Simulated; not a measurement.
# Si7H4C7 (hydrogen-terminated (110) film, 7 layers): band gap by G0W0 on LDA, part 2 of 2

Wanted: the fundamental gap of Si7H4C7 (hydrogen-terminated (110) film, 7 layers) with a many-body correction, and what it costs.

LDA, then G0W0 on it, plane waves, PAW. Known limits of the many-body steps: not at the basis limit; coarse mesh for a sheet.

So far. Step 2 (Bands along the symmetry lines): The gap is indirect, with the least direct gap 0.11 eV higher.

## Step 3: The quasiparticle correction

Now the one-shot GW correction: screening in the RPA, then the self-energy of the levels asked for. This step takes PAW set soft_1 files.

This step: G0W0 on LDA, plane waves, PAW; PAW set soft_1.

Contents of input.yaml:

```yaml
crystal:
  lattice:
    - [3.082985566, 0.0, 0.0]
    - [0.0, 4.36, 0.0]
    - [0.0, 0.0, 46.4]
  atoms:
    - { symbol: Si, position: [1.0, 0.0035293473, 0.4016300998] }
    - { symbol: C, position: [1.0, 0.7496128817, 0.4341628945] }
    - { symbol: Si, position: [0.5, 0.5020088762, 0.4342194752] }
    - { symbol: C, position: [0.5, 0.2437109954, 0.4020203455] }
    - { symbol: Si, position: [0.0, 0.0013124011, 0.4670860702] }
    - { symbol: C, position: [1.0, 0.7500133688, 0.5] }
    - { symbol: Si, position: [0.5, 0.50094955, 0.5] }
    - { symbol: C, position: [0.5, 0.2501481769, 0.4670861775] }
    - { symbol: Si, position: [1.0, 0.0013124011, 0.5329139298] }
    - { symbol: C, position: [1.0, 0.7496128817, 0.5658371055] }
    - { symbol: Si, position: [0.5, 0.5020088762, 0.5657805248] }
    - { symbol: C, position: [0.5, 0.2501481769, 0.5329138225] }
    - { symbol: Si, position: [1.0, 0.0035293473, 0.5983699002] }
    - { symbol: C, position: [0.5, 0.2437109954, 0.5979796545] }
    - { symbol: H, position: [1.0, 0.8082148057, 0.3748208062] }
    - { symbol: H, position: [0.5, 0.3880131414, 0.3823606718] }
    - { symbol: H, position: [1.0, 0.8082148057, 0.6251791938] }
    - { symbol: H, position: [0.5, 0.3880131414, 0.6176393282] }
  periodic: [true, true, false]
kpoints:
  mp_grid: { grid: [6, 4, 1] }
hamiltonian:
  xc: lda
  pseudopotentials: { kind: paw, paw: { folder: soft_1 }, xc_functional: pbe }
scf:
  occupations: { method: fixed }
  convergence: { dr2_threshold: 1.0e-10 }
gw:
  n_empty_bands: 919
  ecut_chi: 75.0
  qp_bands: [v4, c4]
  qp_kpoints: band_edges
  screening: { model: contour_deformation }
```

The run is started by

```sh
> dft run input.yaml --threads 3 --pin off --max-ram 92160MiB --backend cuda --events-out ev --progress --plain --runs-dir out --devices 1 --max-vram 13GiB
```

Numbers of over 12 decimals in the logs are rounded to 6 here.

Output:

```text
GPUs: using 1 of 1 available (devices: 1).
[...]
GPU FFT provider: cuFFT
GPU libraries: cuBLAS 13.8.2, cuFFT 12.4.0, cuSOLVER 12.3.4
Crystal: 18 atoms, lattice volume = 623.700 Å³
Basis set: ecut = 420 eV, 12151 PW (Γ)
Bands: 48, of which v1, the nominal top of the filled ones, is band 30 counted from 1 (29 counted from 0)
Symmetry: 4 space group operations
[...]
k-points: 12 of 24 (time reversal used)
[...]
GPU buffer pool allocated for 230400 grid points (all kernels)
[...]
SCF iter   1: F=—  HF=-6042.608034 eV  |F-HF|=—  |Δ(HF+E_count)|=         —  Δρ=7.66e-2  dr2=4.59e1  ethr=3.10e-3  ⟨swp⟩=8.2  Hψ=3259  notcnv=0  defer=189
[...]
SCF iter  13: F=-6027.606244 eV  HF=-6027.606244 eV  |F-HF|=6.10e-10  |Δ(HF+E_count)|=  2.40e-10  Δρ=6.57e-8  dr2=3.91e-11  ethr=1.00e-12  ⟨swp⟩=49.8  Hψ=7247  notcnv=0
SCF 1 converged in 13 iterations: F = -6027.606244 eV  dr2 = 3.91e-11
[...]
NSCF: frozen V_eff on 12 k-points
the band table was solved once the SCF had ended and its energy, with any forces and stress, was formed, with the checks that follow a solve (3445 applications of the Hamiltonian). They found nothing against the state; the energy, forces and stress were not computed again (output.eigenvalues in the input reference)
[...]
G₀W₀ screening: q 1/12
[... further progress lines ...]
SCF converged after 13 iterations
Free energy (F): -6027.606244 eV
[...]
Internal energy: -6027.606244 eV  (E = F + TS)
E sigma→0 (E₀):  -6027.606244 eV
Fermi energy:    -5.304103 eV
[...]
--- Band table (eV; the first three rows and the last of 12) ---
  k-point 0: bands = [... 26 lower, -5.6227, -5.5927, -5.4483, -5.3041, -3.4242, -2.3827, -1.4432 (-1.4432°), -0.9924 (-0.9924°), ... 14 higher]
  k-point 1: bands = [... 26 lower, -5.9442, -5.9071, -5.8970, -5.8180, -2.7584, -1.7989, -0.9882 (-0.9882°), -0.6311 (-0.6311°), ... 14 higher]
  k-point 2: bands = [... 26 lower, -6.4877, -6.4662, -6.3448, -6.3171, -1.1035, -0.8625, -0.6431, -0.2319, ... 14 higher]
  k-point 11: bands = [... 26 lower, -6.8370, -6.6202, -6.6066, -6.5707, -0.3778, -0.3371, -0.2008, 0.1247, ... 14 higher]
  ° read free of the cell's end (the report's vacuum.weakly_bound_levels)
[...]
--- G₀W₀: contour deformation, 6 samples at zero and on the imaginary axis and 1 off it, 24 q-points, 919 empty bands' worth ---
  eigenvalues of the whole cell's RPA ε∞ on this k-mesh (on a slab, of 1 + 4πα/V) = 1.2244, 2.3172, 2.4342; static W/v taken at q = 0 is 0.552043
  gw.qp_kpoints: band_edges: 5 of 12 stored k-points solved, in 1 pass; an edge of the gap read off the rows below is read off those points alone
    valence top: of the k-points left out ik 1 came nearest to being solved in a further pass, in band 30 (counted from 1, as in the quasiparticle table): it holds the edge there only if its correction is more favourable than any solved in that band by at least 0.514 eV; those differ by 0.298 eV
    conduction bottom: of the k-points left out ik 1 came nearest to being solved in a further pass, in band 31 (counted from 1, as in the quasiparticle table): it holds the edge there only if its correction is more favourable than any solved in that band by at least 0.771 eV; those differ by 0.166 eV
    ik  band        ε_KS         Σx   Σc(E_QP)       V_xc       Z   E_QP_lin       E_QP  E_QP is
     0    27     -5.6227   -18.0628     2.1338   -15.5660  0.7917    -5.9868    -5.9857  root
     0    28     -5.5927   -17.9932     2.1797   -15.3351  0.7921    -6.0730    -6.0710  root
     0    29     -5.4483   -18.5322     2.1484   -16.0426  0.7908    -5.7905    -5.7895  root
     0    30     -5.3041   -18.3856     2.1157   -15.9770  0.7920    -5.5978    -5.5971  root
     0    31     -3.4242    -7.0086    -3.6684   -11.4977  0.8184    -2.5985    -2.6034  root
     0    32     -2.3827    -6.8386    -3.8128   -11.5928  0.8166    -1.4338    -1.4412  root
     0    33     -1.4432    -5.1318    -3.4331    -9.4269  0.8351    -0.5746    -0.5812  root
     0    34     -0.9924    -2.9210    -2.4978    -6.0598  0.8662    -0.3479    -0.3514  root
     3    27     -6.5979   -18.2922     2.3998   -15.3665  0.7854    -7.1265    -7.1238  root
     3    28     -6.5243   -18.1739     2.4009   -15.2298  0.7868    -7.0703    -7.0675  root
     3    29     -6.1454   -18.0864     2.2684   -15.3580  0.7889    -6.6073    -6.6054  root
     3    30     -5.6546   -18.1343     2.2068   -15.4580  0.7914    -6.1260    -6.1240  root
     3    31     -2.2574    -6.5785    -3.6877   -11.1424  0.8196    -1.3748    -1.3812  root
     3    32     -1.2286    -5.1457    -3.3510    -9.3887  0.8305    -0.3291    -0.3366  root
     3    33     -0.6397    -5.8294    -3.6286   -10.3962  0.8245     0.3073     0.2985  root
     3    34     -0.4853    -7.1733    -4.1873   -12.4080  0.8086     0.5730     0.5621  root
     4    27     -6.7725   -18.0429     2.4305   -14.9844  0.7848    -7.4044    -7.4004  root
     4    28     -6.5108   -18.1018     2.3922   -15.1168  0.7871    -7.1071    -7.1036  root
     4    29     -5.9040   -18.2181     2.2283   -15.5613  0.7899    -6.3341    -6.3325  root
     4    30     -5.6536   -18.3753     2.1922   -15.8127  0.7909    -6.0252    -6.0241  root
     4    31     -1.6874    -6.3799    -3.8172   -11.1061  0.8187    -0.7710    -0.7784  root
     4    32     -0.8103    -5.1830    -3.5054    -9.6063  0.8278     0.1161     0.1076  root
     4    33     -0.4231    -6.7555    -4.1049   -11.8816  0.8118     0.6082     0.5980  root
     4    34     -0.3618    -6.7501    -4.2248   -12.0200  0.8099     0.6944     0.6833  root
     5    27     -6.5264   -18.4545     2.3989   -15.6371  0.7866    -6.9466    -6.9449  root
     5    28     -6.4298   -18.3358     2.3655   -15.4682  0.7868    -6.9343    -6.9319  root
     5    29     -6.4006   -18.5007     2.3655   -15.7057  0.7869    -6.8317    -6.8300  root
     5    30     -6.3644   -18.3571     2.3472   -15.5037  0.7870    -6.8730    -6.8706  root
     5    31     -0.2623    -5.5117    -3.8336   -10.3324  0.8206     0.7354     0.7248  root
     5    32     -0.1090    -5.8489    -3.8970   -10.7381  0.8188     0.8936     0.8831  root
     5    33      0.0230    -4.4563    -3.4135    -8.8404  0.8293     1.0040     0.9936  root
     5    34      0.3074    -7.2274    -4.4904   -12.8340  0.8026     1.4373     1.4236  root
     9    27     -8.0592   -18.2306     2.7791   -14.8077  0.7752    -8.7085    -8.7031  root
     9    28     -7.7829   -17.3886     2.6260   -13.8043  0.7778    -8.7533    -8.7412  root
     9    29     -6.9064   -18.3617     2.5147   -15.3532  0.7847    -7.4027    -7.4003  root
     9    30     -6.7905   -17.9691     2.4230   -14.9551  0.7857    -7.3849    -7.3815  root
     9    31     -3.5367    -7.0852    -3.6648   -11.5776  0.8175    -2.7041    -2.7091  root
     9    32     -3.2430    -7.4778    -3.6497   -11.9481  0.8156    -2.4175    -2.4224  root
     9    33     -2.3815    -6.6603    -3.8031   -11.4194  0.8149    -1.4177    -1.4256  root
     9    34     -1.6637    -7.2984    -3.9299   -12.2042  0.8099    -0.6793    -0.6879  root
```

Run time: 82 s. Hardware: 1 × NVIDIA H100 80GB HBM3 (shared by 6 runs) with 3 threads of AMD EPYC 7R13 (Zen 3), shared host; peak memory 4.9 GiB.

Numbers from this step:

```yaml
bands_summed: 949
plane_waves_in_the_screening_matrix: 919
q_points_in_the_mesh: 24
g0w0_gap_on_the_mesh: 2.888 eV
k_of_the_valence_top: 0, 0, 0
k_of_the_conduction_bottom: -0.5, 0, 0
starting_gap_on_the_mesh: 1.767 eV
z_at_the_valence_top: 0.7920
z_at_the_conduction_bottom: 0.8175
least_direct_g0w0_gap_on_the_computed_points: 2.994 eV
```

The gap on the mesh goes from 1.77 eV to 2.89 eV, a correction of +1.12 eV. Between the two edge states, bare exchange in place of the xc potential would open the gap by 6.90 eV, and correlation takes back 5.78 eV.

Limits: finite bands, cutoff and mesh; coarse mesh for a sheet. v1 is the top filled band, c1 the lowest empty one. Levels before and after the correction, in eV, zero at the valence-band top of each column:

|  | conduction bottom | valence top |
| --- | --- | --- |
| Kohn-Sham | 1.77 | 0.00 |
| G0W0 | 2.89 | 0.00 |

|  | level | occupation | energy (eV) |
| --- | --- | --- | --- |
| Kohn-Sham | Γ v3 | 2 | -0.289 |
| Kohn-Sham | Γ v2 | 2 | -0.144 |
| Kohn-Sham | Γ v1 | 2 | 0.000 |
| Kohn-Sham | Γ c1 | 0 | 1.880 |
| Kohn-Sham | Γ c2 | 0 | 2.921 |
| Kohn-Sham | Γ c3 | 0 | 3.861 |
| Kohn-Sham | (-0.5 0 0) v3 | 2 | -2.479 |
| Kohn-Sham | (-0.5 0 0) v2 | 2 | -1.602 |
| Kohn-Sham | (-0.5 0 0) v1 | 2 | -1.486 |
| Kohn-Sham | (-0.5 0 0) c1 | 0 | 1.767 |
| Kohn-Sham | (-0.5 0 0) c2 | 0 | 2.061 |
| Kohn-Sham | (-0.5 0 0) c3 | 0 | 2.923 |
| G0W0 | Γ v3 | 2 | -0.474 |
| G0W0 | Γ v2 | 2 | -0.192 |
| G0W0 | Γ v1 | 2 | 0.000 |
| G0W0 | Γ c1 | 0 | 2.994 |
| G0W0 | Γ c2 | 0 | 4.156 |
| G0W0 | Γ c3 | 0 | 5.016 |
| G0W0 | (-0.5 0 0) v3 | 2 | -3.144 |
| G0W0 | (-0.5 0 0) v2 | 2 | -1.803 |
| G0W0 | (-0.5 0 0) v1 | 2 | -1.784 |
| G0W0 | (-0.5 0 0) c1 | 0 | 2.888 |
| G0W0 | (-0.5 0 0) c2 | 0 | 3.175 |
| G0W0 | (-0.5 0 0) c3 | 0 | 4.172 |

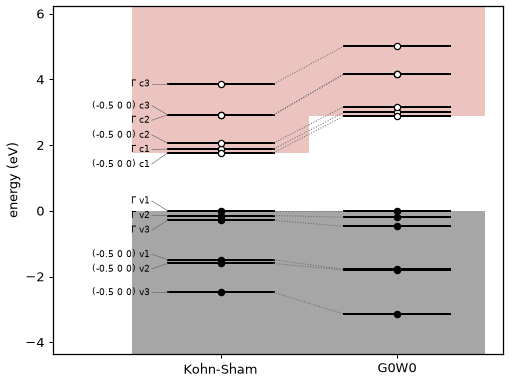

Levels before and after the correction. Shaded: valence and conduction bands. Filled marks are occupied levels, open marks empty ones.

How the two edges are built up, in eV (the quasiparticle level is the starting level plus Σx plus Σc less Vxc):

| run | edge | start | Σx | Σc | Vxc | Z | QP |
| --- | --- | --- | --- | --- | --- | --- | --- |
| G0W0 | valence top | -5.30 | -18.39 | 2.12 | -15.98 | 0.79 | -5.60 |
| G0W0 | conduction bottom | -3.54 | -7.09 | -3.66 | -11.58 | 0.82 | -2.71 |

## Step 4: Outcome

```json
{
 "LDA gap": "1.77 eV, indirect",
 "G0W0 gap on the mesh": "2.89 eV, from k = Γ to k = (-0.500, 0.000, 0.000)",
 "GW settings": "6×4×1 mesh, 919 empty bands, screening to 75 eV, PAW set soft_1 files",
 "known limits": "not at the basis limit; coarse mesh for a sheet"
}
```

**Reading.** The correction moves the gap on the mesh from 1.77 eV to 2.89 eV (+1.12 eV): the valence edge shifts by −0.29 eV and the conduction edge by +0.83 eV on the run's own scale; in a sheet such absolute shifts are far from their band limit. Z is 0.79 and 0.82 at the edges, as usual for well-defined quasiparticles. The GW step took 82 s, about 4.6 times the 18 s of the LDA step. The run is at finite bands, cutoff and mesh; with a second rung (401 bands and 41 eV gave 2.65 eV, 949 bands and 75 eV 2.89 eV), a line in one over the bands estimates the limit at 3.06 eV on this mesh. In a film the band edges may be surface states, so its gap need not approach the bulk's. At these cutoffs the gaps of films stand short of the band limit, often by tenths of an eV, while the trend with thickness is less touched. The mesh in the plane is coarse for a sheet; gap and any exciton binding can still move on denser ones.

[Paths, hosts, dates, memory and timing lines, banners, echoed tables and standing remarks are left out of the program output.]

[Logs are printed without paths, hosts, clocks, repeated set-up lines and the standing remarks that a program may print on its own settings, such as how far it seeks lower states.]

[Runs of the session that timed out or met a known fault of the program may be left out.]

[Cells called generated may have been cut or substituted from an entry of the Crystallography Open Database or the Materials Project.]

[Hosts, paths, dates, database ids (printed as entryN), source tags and the programs' standing remarks are cut or masked in the printed files.]
